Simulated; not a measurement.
Run report: CH₈Ge₂, molecular dynamics (part 1 of 3)

The run: molecular dynamics of CH₈Ge₂. Method and program: RKS PBE/def2-SVP.

It belongs to a series of runs on one base structure; here: dynamics from the last frame of an earlier run. Figures and captions count atoms from 1; the log counts them from 0 in places.

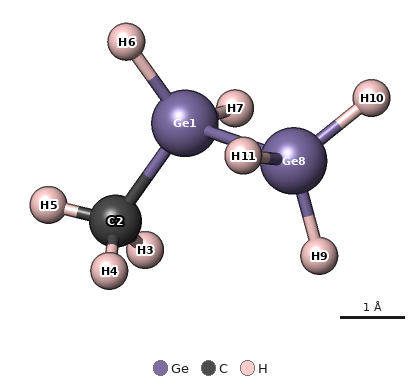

*The structure as given in the input (ball-and-stick view, seen at a tilt; atoms are numbered from 1 in the order of the input). Sticks mark near contacts.*

Bond lengths as drawn: C–Ge 1.98 Å, C–H 1.10 to 1.11 Å, Ge–Ge 2.43 Å and Ge–H 1.55 to 1.64 Å.

## Input
```yaml
crystal:
  periodic: [false, false, false]
  atoms:
    - { symbol: Ge, position_ang: [-0.168695, 0.064983, 0.036209] }
    - { symbol: C, position_ang: [0.125934, 0.021377, 1.992087] }
    - { symbol: H, position_ang: [-0.770372, 0.422662, 2.503253] }
    - { symbol: H, position_ang: [0.32359, -1.006015, 2.373809] }
    - { symbol: H, position_ang: [1.028745, 0.567599, 2.319072] }
    - { symbol: H, position_ang: [1.160321, 0.575804, -0.780256] }
    - { symbol: H, position_ang: [-1.330543, 1.084927, 0.00066] }
    - { symbol: Ge, position_ang: [-1.152271, -1.974727, -0.839839] }
    - { symbol: H, position_ang: [-1.998726, -2.648286, 0.291044] }
    - { symbol: H, position_ang: [-2.046699, -1.567919, -2.094682] }
    - { symbol: H, position_ang: [0.122459, -2.880043, -1.089817] }
basis:
  gaussian: { orbitals: def2-SVP }
hamiltonian:
  xc: pbe
md:
  timestep: 1.0
  n_steps: 250
  ensemble: nve
  temperature: 700.0
  initial_velocities: maxwell_boltzmann
  seed: 922312
```

Run on 4 threads of Arm Neoverse V1, 24 GiB of memory available, shared host.

Launched with:
```bash
dft run input.yaml --threads 4 --pin off --max-ram 5120MiB --backend cpu --events-out ev --progress --plain --runs-dir out
```

## Log
```
Engine: dft, aarch64-unknown-linux-gnu
Functional definition: PBE
  parameter kappa = 0.804
  parameter beta = 0.06672455060314922
  exchange = pbe_x(kappa = kappa, mu = beta*pi^2/3)
  correlation = pbe_c(beta = beta)
1324 factors; their error is unknown
mean field evaluation 1: about -114162.1953 eV, gradient 5.8e1 eV
mean field evaluation 2: about -114149.7095 eV, gradient 8.4e1 eV
mean field evaluation 4: about -114169.5185 eV, gradient 3.9e0 eV
mean field evaluation 8: about -114169.5484 eV, gradient 4.9e-2 eV
mean field evaluation 16: about -114169.4724 eV, gradient 5.5e-5 eV
mean field -114169.47236759 eV, -4195.6507226609 hartree, gradient 5.5e-5 eV, S^2 0.000000; 0 other end points of the search recorded, 0 dependent functions left out
the calculation of the forces begins
reference -114169.47240821 eV, -4195.6507241538 hartree; 39, 39 occupied and 79, 79 virtual orbitals, 1324 factors
md step     0: t =     0.00 fs  T =   700.0 K  F+E_penalty+E_count = -114169.47236759 eV  E_kin = 0.814338 eV  conserved = -114168.65802959 eV  (25 SCF iters)
these checks for a lower state are left out or cut short: starts, cluster_reference, orbital_swaps, neighbouring_geometries, increment
1324 factors; their error is unknown
mean field -114169.43735591 eV, -4195.6494360057 hartree, gradient 1.5e-5 eV, S^2 0.000000; 0 other end points of the search recorded, 0 dependent functions left out
the calculation of the forces begins
reference -114169.43739650 eV, -4195.6494374974 hartree; 39, 39 occupied and 79, 79 virtual orbitals, 1324 factors
md step     1: t =     1.00 fs  T =   671.5 K  F+E_penalty+E_count = -114169.43735591 eV  E_kin = 0.781197 eV  conserved = -114168.65615925 eV  (27 SCF iters)
[... from here on the SCF iterations and repeated set-up lines of each step are left out, up to the last step ...]
md step     2: t =     2.00 fs  T =   608.7 K  F+E_penalty+E_count = -114169.36056105 eV  E_kin = 0.708144 eV  conserved = -114168.65241752 eV  (27 SCF iters)
md step     3: t =     3.00 fs  T =   553.0 K  F+E_penalty+E_count = -114169.29510573 eV  E_kin = 0.643356 eV  conserved = -114168.65174976 eV  (26 SCF iters)
md step     4: t =     4.00 fs  T =   514.8 K  F+E_penalty+E_count = -114169.25258584 eV  E_kin = 0.598916 eV  conserved = -114168.65367033 eV  (27 SCF iters)
md step     5: t =     5.00 fs  T =   476.4 K  F+E_penalty+E_count = -114169.20802088 eV  E_kin = 0.554162 eV  conserved = -114168.65385925 eV  (27 SCF iters)
md step     6: t =     6.00 fs  T =   435.4 K  F+E_penalty+E_count = -114169.15835834 eV  E_kin = 0.506567 eV  conserved = -114168.65179156 eV  (27 SCF iters)
md step     7: t =     7.00 fs  T =   415.5 K  F+E_penalty+E_count = -114169.13332690 eV  E_kin = 0.483352 eV  conserved = -114168.64997498 eV  (27 SCF iters)
md step     8: t =     8.00 fs  T =   438.5 K  F+E_penalty+E_count = -114169.16026792 eV  E_kin = 0.510069 eV  conserved = -114168.65019884 eV  (27 SCF iters)
md step     9: t =     9.00 fs  T =   501.7 K  F+E_penalty+E_count = -114169.23597893 eV  E_kin = 0.583616 eV  conserved = -114168.65236298 eV  (27 SCF iters)
md step    10: t =    10.00 fs  T =   577.5 K  F+E_penalty+E_count = -114169.32695243 eV  E_kin = 0.671846 eV  conserved = -114168.65510652 eV  (27 SCF iters)
md step    11: t =    11.00 fs  T =   631.7 K  F+E_penalty+E_count = -114169.39126986 eV  E_kin = 0.734937 eV  conserved = -114168.65633249 eV  (27 SCF iters)
md step    12: t =    12.00 fs  T =   651.0 K  F+E_penalty+E_count = -114169.41181703 eV  E_kin = 0.757317 eV  conserved = -114168.65450007 eV  (27 SCF iters)
md step    13: t =    13.00 fs  T =   656.5 K  F+E_penalty+E_count = -114169.41576125 eV  E_kin = 0.763717 eV  conserved = -114168.65204410 eV  (27 SCF iters)
md step    14: t =    14.00 fs  T =   673.6 K  F+E_penalty+E_count = -114169.43683026 eV  E_kin = 0.783633 eV  conserved = -114168.65319755 eV  (27 SCF iters)
md step    15: t =    15.00 fs  T =   690.1 K  F+E_penalty+E_count = -114169.45881393 eV  E_kin = 0.802798 eV  conserved = -114168.65601550 eV  (27 SCF iters)
md step    16: t =    16.00 fs  T =   675.2 K  F+E_penalty+E_count = -114169.44146807 eV  E_kin = 0.785536 eV  conserved = -114168.65593251 eV  (28 SCF iters)
md step    17: t =    17.00 fs  T =   628.3 K  F+E_penalty+E_count = -114169.38404151 eV  E_kin = 0.730888 eV  conserved = -114168.65315385 eV  (27 SCF iters)
md step    18: t =    18.00 fs  T =   580.9 K  F+E_penalty+E_count = -114169.32643624 eV  E_kin = 0.675829 eV  conserved = -114168.65060685 eV  (26 SCF iters)
md step    19: t =    19.00 fs  T =   564.6 K  F+E_penalty+E_count = -114169.30703839 eV  E_kin = 0.656806 eV  conserved = -114168.65023279 eV  (27 SCF iters)
md step    20: t =    20.00 fs  T =   584.0 K  F+E_penalty+E_count = -114169.33161438 eV  E_kin = 0.679425 eV  conserved = -114168.65218961 eV  (27 SCF iters)
md step    21: t =    21.00 fs  T =   615.1 K  F+E_penalty+E_count = -114169.37055317 eV  E_kin = 0.715588 eV  conserved = -114168.65496546 eV  (27 SCF iters)
md step    22: t =    22.00 fs  T =   625.2 K  F+E_penalty+E_count = -114169.38324975 eV  E_kin = 0.727337 eV  conserved = -114168.65591280 eV  (27 SCF iters)
md step    23: t =    23.00 fs  T =   604.7 K  F+E_penalty+E_count = -114169.35744535 eV  E_kin = 0.703504 eV  conserved = -114168.65394103 eV  (26 SCF iters)
md step    24: t =    24.00 fs  T =   575.2 K  F+E_penalty+E_count = -114169.32159418 eV  E_kin = 0.669186 eV  conserved = -114168.65240772 eV  (26 SCF iters)
md step    25: t =    25.00 fs  T =   552.4 K  F+E_penalty+E_count = -114169.29687083 eV  E_kin = 0.642640 eV  conserved = -114168.65423080 eV  (26 SCF iters)
md step    26: t =    26.00 fs  T =   518.1 K  F+E_penalty+E_count = -114169.25883310 eV  E_kin = 0.602752 eV  conserved = -114168.65608070 eV  (27 SCF iters)
md step    27: t =    27.00 fs  T =   452.9 K  F+E_penalty+E_count = -114169.18148705 eV  E_kin = 0.526892 eV  conserved = -114168.65459532 eV  (27 SCF iters)
md step    28: t =    28.00 fs  T =   373.0 K  F+E_penalty+E_count = -114169.08521861 eV  E_kin = 0.433898 eV  conserved = -114168.65132042 eV  (27 SCF iters)
md step    29: t =    29.00 fs  T =   317.2 K  F+E_penalty+E_count = -114169.01815996 eV  E_kin = 0.368963 eV  conserved = -114168.64919652 eV  (27 SCF iters)
md step    30: t =    30.00 fs  T =   312.2 K  F+E_penalty+E_count = -114169.01270610 eV  E_kin = 0.363210 eV  conserved = -114168.64949642 eV  (26 SCF iters)
md step    31: t =    31.00 fs  T =   354.4 K  F+E_penalty+E_count = -114169.06413967 eV  E_kin = 0.412338 eV  conserved = -114168.65180212 eV  (27 SCF iters)
md step    32: t =    32.00 fs  T =   414.6 K  F+E_penalty+E_count = -114169.13680263 eV  E_kin = 0.482325 eV  conserved = -114168.65447774 eV  (28 SCF iters)
md step    33: t =    33.00 fs  T =   460.7 K  F+E_penalty+E_count = -114169.19099961 eV  E_kin = 0.535916 eV  conserved = -114168.65508332 eV  (27 SCF iters)
md step    34: t =    34.00 fs  T =   487.4 K  F+E_penalty+E_count = -114169.21972535 eV  E_kin = 0.566968 eV  conserved = -114168.65275729 eV  (27 SCF iters)
md step    35: t =    35.00 fs  T =   520.7 K  F+E_penalty+E_count = -114169.25698424 eV  E_kin = 0.605790 eV  conserved = -114168.65119388 eV  (27 SCF iters)
md step    36: t =    36.00 fs  T =   576.0 K  F+E_penalty+E_count = -114169.32381297 eV  E_kin = 0.670093 eV  conserved = -114168.65372006 eV  (27 SCF iters)
md step    37: t =    37.00 fs  T =   625.5 K  F+E_penalty+E_count = -114169.38441990 eV  E_kin = 0.727622 eV  conserved = -114168.65679799 eV  (28 SCF iters)
md step    38: t =    38.00 fs  T =   633.8 K  F+E_penalty+E_count = -114169.39376263 eV  E_kin = 0.737285 eV  conserved = -114168.65647760 eV  (27 SCF iters)
md step    39: t =    39.00 fs  T =   602.0 K  F+E_penalty+E_count = -114169.35436234 eV  E_kin = 0.700383 eV  conserved = -114168.65397915 eV  (28 SCF iters)
md step    40: t =    40.00 fs  T =   559.2 K  F+E_penalty+E_count = -114169.30280027 eV  E_kin = 0.650575 eV  conserved = -114168.65222506 eV  (27 SCF iters)
md step    41: t =    41.00 fs  T =   528.2 K  F+E_penalty+E_count = -114169.26688688 eV  E_kin = 0.614501 eV  conserved = -114168.65238598 eV  (27 SCF iters)
md step    42: t =    42.00 fs  T =   509.2 K  F+E_penalty+E_count = -114169.24602802 eV  E_kin = 0.592346 eV  conserved = -114168.65368170 eV  (28 SCF iters)
md step    43: t =    43.00 fs  T =   487.7 K  F+E_penalty+E_count = -114169.22182656 eV  E_kin = 0.567307 eV  conserved = -114168.65451989 eV  (27 SCF iters)
md step    44: t =    44.00 fs  T =   455.6 K  F+E_penalty+E_count = -114169.18332210 eV  E_kin = 0.529969 eV  conserved = -114168.65335296 eV  (28 SCF iters)
md step    45: t =    45.00 fs  T =   429.1 K  F+E_penalty+E_count = -114169.14981096 eV  E_kin = 0.499149 eV  conserved = -114168.65066153 eV  (27 SCF iters)
md step    46: t =    46.00 fs  T =   437.9 K  F+E_penalty+E_count = -114169.15988888 eV  E_kin = 0.509483 eV  conserved = -114168.65040615 eV  (28 SCF iters)
md step    47: t =    47.00 fs  T =   482.4 K  F+E_penalty+E_count = -114169.21533285 eV  E_kin = 0.561216 eV  conserved = -114168.65411640 eV  (27 SCF iters)
md step    48: t =    48.00 fs  T =   520.0 K  F+E_penalty+E_count = -114169.26217476 eV  E_kin = 0.604992 eV  conserved = -114168.65718302 eV  (27 SCF iters)
md step    49: t =    49.00 fs  T =   513.7 K  F+E_penalty+E_count = -114169.25400608 eV  E_kin = 0.597611 eV  conserved = -114168.65639541 eV  (28 SCF iters)
md step    50: t =    50.00 fs  T =   470.0 K  F+E_penalty+E_count = -114169.20013131 eV  E_kin = 0.546782 eV  conserved = -114168.65334965 eV  (27 SCF iters)
md step    51: t =    51.00 fs  T =   425.6 K  F+E_penalty+E_count = -114169.14588455 eV  E_kin = 0.495106 eV  conserved = -114168.65077808 eV  (28 SCF iters)
md step    52: t =    52.00 fs  T =   413.2 K  F+E_penalty+E_count = -114169.13098466 eV  E_kin = 0.480706 eV  conserved = -114168.65027871 eV  (27 SCF iters)
md step    53: t =    53.00 fs  T =   439.5 K  F+E_penalty+E_count = -114169.16329655 eV  E_kin = 0.511283 eV  conserved = -114168.65201314 eV  (27 SCF iters)
md step    54: t =    54.00 fs  T =   483.3 K  F+E_penalty+E_count = -114169.21668138 eV  E_kin = 0.562265 eV  conserved = -114168.65441598 eV  (27 SCF iters)
md step    55: t =    55.00 fs  T =   517.0 K  F+E_penalty+E_count = -114169.25623871 eV  E_kin = 0.601453 eV  conserved = -114168.65478606 eV  (27 SCF iters)
md step    56: t =    56.00 fs  T =   537.1 K  F+E_penalty+E_count = -114169.27749197 eV  E_kin = 0.624874 eV  conserved = -114168.65261804 eV  (27 SCF iters)
md step    57: t =    57.00 fs  T =   566.0 K  F+E_penalty+E_count = -114169.31030147 eV  E_kin = 0.658488 eV  conserved = -114168.65181332 eV  (26 SCF iters)
md step    58: t =    58.00 fs  T =   610.3 K  F+E_penalty+E_count = -114169.36440552 eV  E_kin = 0.709968 eV  conserved = -114168.65443743 eV  (26 SCF iters)
md step    59: t =    59.00 fs  T =   641.0 K  F+E_penalty+E_count = -114169.40233612 eV  E_kin = 0.745744 eV  conserved = -114168.65659199 eV  (27 SCF iters)
md step    60: t =    60.00 fs  T =   632.2 K  F+E_penalty+E_count = -114169.39122423 eV  E_kin = 0.735471 eV  conserved = -114168.65575276 eV  (27 SCF iters)
md step    61: t =    61.00 fs  T =   590.7 K  F+E_penalty+E_count = -114169.34083193 eV  E_kin = 0.687217 eV  conserved = -114168.65361523 eV  (27 SCF iters)
md step    62: t =    62.00 fs  T =   542.1 K  F+E_penalty+E_count = -114169.28285385 eV  E_kin = 0.630659 eV  conserved = -114168.65219489 eV  (27 SCF iters)
md step    63: t =    63.00 fs  T =   505.2 K  F+E_penalty+E_count = -114169.23985422 eV  E_kin = 0.587662 eV  conserved = -114168.65219226 eV  (27 SCF iters)
md step    64: t =    64.00 fs  T =   480.4 K  F+E_penalty+E_count = -114169.21230109 eV  E_kin = 0.558913 eV  conserved = -114168.65338829 eV  (27 SCF iters)
md step    65: t =    65.00 fs  T =   453.5 K  F+E_penalty+E_count = -114169.18218771 eV  E_kin = 0.527608 eV  conserved = -114168.65457926 eV  (28 SCF iters)
md step    66: t =    66.00 fs  T =   412.1 K  F+E_penalty+E_count = -114169.13317915 eV  E_kin = 0.479409 eV  conserved = -114168.65377011 eV  (28 SCF iters)
md step    67: t =    67.00 fs  T =   368.5 K  F+E_penalty+E_count = -114169.07950273 eV  E_kin = 0.428646 eV  conserved = -114168.65085691 eV  (28 SCF iters)
md step    68: t =    68.00 fs  T =   356.0 K  F+E_penalty+E_count = -114169.06376586 eV  E_kin = 0.414160 eV  conserved = -114168.64960562 eV  (27 SCF iters)
md step    69: t =    69.00 fs  T =   388.6 K  F+E_penalty+E_count = -114169.10401924 eV  E_kin = 0.452039 eV  conserved = -114168.65198020 eV  (27 SCF iters)
md step    70: t =    70.00 fs  T =   440.8 K  F+E_penalty+E_count = -114169.16746632 eV  E_kin = 0.512766 eV  conserved = -114168.65469982 eV  (27 SCF iters)
md step    71: t =    71.00 fs  T =   480.2 K  F+E_penalty+E_count = -114169.21400525 eV  E_kin = 0.558689 eV  conserved = -114168.65531602 eV  (27 SCF iters)
md step    72: t =    72.00 fs  T =   497.8 K  F+E_penalty+E_count = -114169.23339436 eV  E_kin = 0.579077 eV  conserved = -114168.65431730 eV  (27 SCF iters)
md step    73: t =    73.00 fs  T =   504.9 K  F+E_penalty+E_count = -114169.24051599 eV  E_kin = 0.587380 eV  conserved = -114168.65313583 eV  (27 SCF iters)
md step    74: t =    74.00 fs  T =   516.5 K  F+E_penalty+E_count = -114169.25367772 eV  E_kin = 0.600823 eV  conserved = -114168.65285490 eV  (27 SCF iters)
md step    75: t =    75.00 fs  T =   536.2 K  F+E_penalty+E_count = -114169.27739973 eV  E_kin = 0.623803 eV  conserved = -114168.65359664 eV  (27 SCF iters)
md step    76: t =    76.00 fs  T =   554.6 K  F+E_penalty+E_count = -114169.29983372 eV  E_kin = 0.645154 eV  conserved = -114168.65467942 eV  (27 SCF iters)
md step    77: t =    77.00 fs  T =   558.4 K  F+E_penalty+E_count = -114169.30432729 eV  E_kin = 0.649604 eV  conserved = -114168.65472333 eV  (27 SCF iters)
md step    78: t =    78.00 fs  T =   548.4 K  F+E_penalty+E_count = -114169.29096352 eV  E_kin = 0.638019 eV  conserved = -114168.65294491 eV  (26 SCF iters)
md step    79: t =    79.00 fs  T =   545.5 K  F+E_penalty+E_count = -114169.28592161 eV  E_kin = 0.634545 eV  conserved = -114168.65137612 eV  (27 SCF iters)
md step    80: t =    80.00 fs  T =   566.6 K  F+E_penalty+E_count = -114169.31156021 eV  E_kin = 0.659187 eV  conserved = -114168.65237284 eV  (26 SCF iters)
md step    81: t =    81.00 fs  T =   600.5 K  F+E_penalty+E_count = -114169.35340854 eV  E_kin = 0.698631 eV  conserved = -114168.65477797 eV  (27 SCF iters)
md step    82: t =    82.00 fs  T =   618.1 K  F+E_penalty+E_count = -114169.37522081 eV  E_kin = 0.719096 eV  conserved = -114168.65612445 eV  (26 SCF iters)
md step    83: t =    83.00 fs  T =   602.6 K  F+E_penalty+E_count = -114169.35627802 eV  E_kin = 0.700998 eV  conserved = -114168.65528049 eV  (27 SCF iters)
md step    84: t =    84.00 fs  T =   564.0 K  F+E_penalty+E_count = -114169.30934171 eV  E_kin = 0.656144 eV  conserved = -114168.65319724 eV  (27 SCF iters)
md step    85: t =    85.00 fs  T =   528.4 K  F+E_penalty+E_count = -114169.26652571 eV  E_kin = 0.614683 eV  conserved = -114168.65184309 eV  (27 SCF iters)
md step    86: t =    86.00 fs  T =   513.4 K  F+E_penalty+E_count = -114169.24952630 eV  E_kin = 0.597259 eV  conserved = -114168.65226738 eV  (27 SCF iters)
md step    87: t =    87.00 fs  T =   515.3 K  F+E_penalty+E_count = -114169.25326635 eV  E_kin = 0.599433 eV  conserved = -114168.65383317 eV  (27 SCF iters)
md step    88: t =    88.00 fs  T =   516.3 K  F+E_penalty+E_count = -114169.25551452 eV  E_kin = 0.600675 eV  conserved = -114168.65483945 eV  (27 SCF iters)
md step    89: t =    89.00 fs  T =   505.3 K  F+E_penalty+E_count = -114169.24221067 eV  E_kin = 0.587864 eV  conserved = -114168.65434621 eV  (28 SCF iters)
md step    90: t =    90.00 fs  T =   487.6 K  F+E_penalty+E_count = -114169.22063167 eV  E_kin = 0.567242 eV  conserved = -114168.65338921 eV  (27 SCF iters)
md step    91: t =    91.00 fs  T =   475.3 K  F+E_penalty+E_count = -114169.20566421 eV  E_kin = 0.552914 eV  conserved = -114168.65275002 eV  (28 SCF iters)
md step    92: t =    92.00 fs  T =   477.1 K  F+E_penalty+E_count = -114169.20753235 eV  E_kin = 0.555003 eV  conserved = -114168.65252966 eV  (27 SCF iters)
md step    93: t =    93.00 fs  T =   493.4 K  F+E_penalty+E_count = -114169.22747637 eV  E_kin = 0.573939 eV  conserved = -114168.65353711 eV  (27 SCF iters)
md step    94: t =    94.00 fs  T =   511.8 K  F+E_penalty+E_count = -114169.24990400 eV  E_kin = 0.595415 eV  conserved = -114168.65448941 eV  (27 SCF iters)
md step    95: t =    95.00 fs  T =   521.2 K  F+E_penalty+E_count = -114169.26028379 eV  E_kin = 0.606278 eV  conserved = -114168.65400583 eV  (27 SCF iters)
md step    96: t =    96.00 fs  T =   525.0 K  F+E_penalty+E_count = -114169.26390632 eV  E_kin = 0.610775 eV  conserved = -114168.65313117 eV  (28 SCF iters)
md step    97: t =    97.00 fs  T =   532.1 K  F+E_penalty+E_count = -114169.27224533 eV  E_kin = 0.619064 eV  conserved = -114168.65318180 eV  (27 SCF iters)
md step    98: t =    98.00 fs  T =   541.0 K  F+E_penalty+E_count = -114169.28347745 eV  E_kin = 0.629334 eV  conserved = -114168.65414355 eV  (26 SCF iters)
md step    99: t =    99.00 fs  T =   539.6 K  F+E_penalty+E_count = -114169.28254109 eV  E_kin = 0.627709 eV  conserved = -114168.65483159 eV  (27 SCF iters)
md step   100: t =   100.00 fs  T =   519.8 K  F+E_penalty+E_count = -114169.25898880 eV  E_kin = 0.604754 eV  conserved = -114168.65423511 eV  (27 SCF iters)
md step   101: t =   101.00 fs  T =   489.5 K  F+E_penalty+E_count = -114169.22218843 eV  E_kin = 0.569462 eV  conserved = -114168.65272649 eV  (27 SCF iters)
md step   102: t =   102.00 fs  T =   469.0 K  F+E_penalty+E_count = -114169.19684701 eV  E_kin = 0.545590 eV  conserved = -114168.65125717 eV  (27 SCF iters)
md step   103: t =   103.00 fs  T =   477.4 K  F+E_penalty+E_count = -114169.20665658 eV  E_kin = 0.555330 eV  conserved = -114168.65132634 eV  (27 SCF iters)
md step   104: t =   104.00 fs  T =   512.4 K  F+E_penalty+E_count = -114169.24990448 eV  E_kin = 0.596122 eV  conserved = -114168.65378216 eV  (27 SCF iters)
md step   105: t =   105.00 fs  T =   546.3 K  F+E_penalty+E_count = -114169.29110087 eV  E_kin = 0.635497 eV  conserved = -114168.65560372 eV  (27 SCF iters)
```

The PBE/def2-SVP dynamics run behind this (11 atoms in its input) needed 4.8 min on 4 threads of Arm Neoverse V1. The machine was shared, and the program was a development build.
